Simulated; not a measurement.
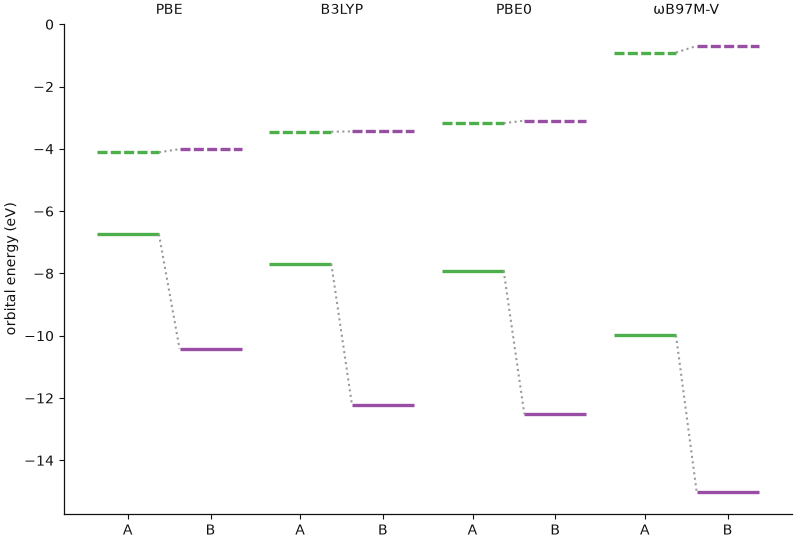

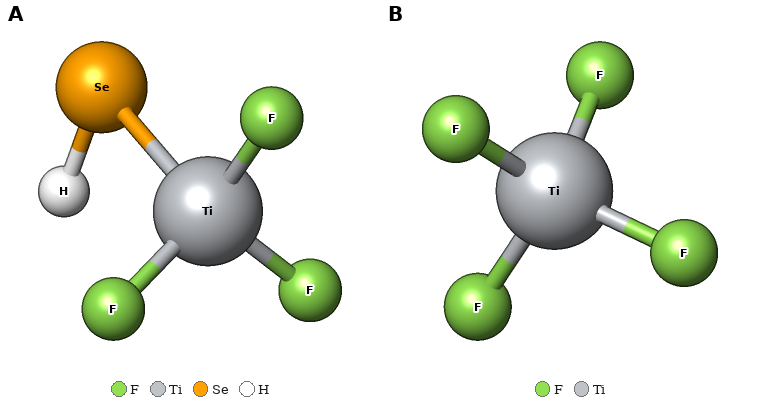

One change: A, TiHSeF₃ (SMILES [F][Ti]([F])([F])[SeH]), becomes B, TiF₄ (SMILES [F][Ti]([F])([F])[F]). SeH on Ti is replaced by F. HOMO (solid) and LUMO (dashed) computed in def2-TZVPP at PBE0-D4/def2-TZVP geometries, both minima by their frequencies, gas phase.

### What does the change do to HOMO and LUMO?

PBE: the HOMO falls by 3.68 eV, the LUMO rises by 0.10 eV, and the separation goes from 2.63 to 6.42 eV. B3LYP: the HOMO falls by 4.53 eV, the LUMO hardly moves, and the separation goes from 4.24 to 8.78 eV. PBE0: the HOMO falls by 4.61 eV, the LUMO rises by 0.08 eV, and the separation goes from 4.73 to 9.42 eV. ωB97M-V: the HOMO falls by 5.02 eV, the LUMO rises by 0.21 eV, and the separation goes from 9.08 to 14.32 eV.

### Do the functionals agree on the effect?

They agree on the direction for both levels; the HOMO shift lies between −5.02 and −3.68 eV and the LUMO shift between 0.01 and 0.21 eV, while the separations themselves differ by up to 7.9 eV between functionals.
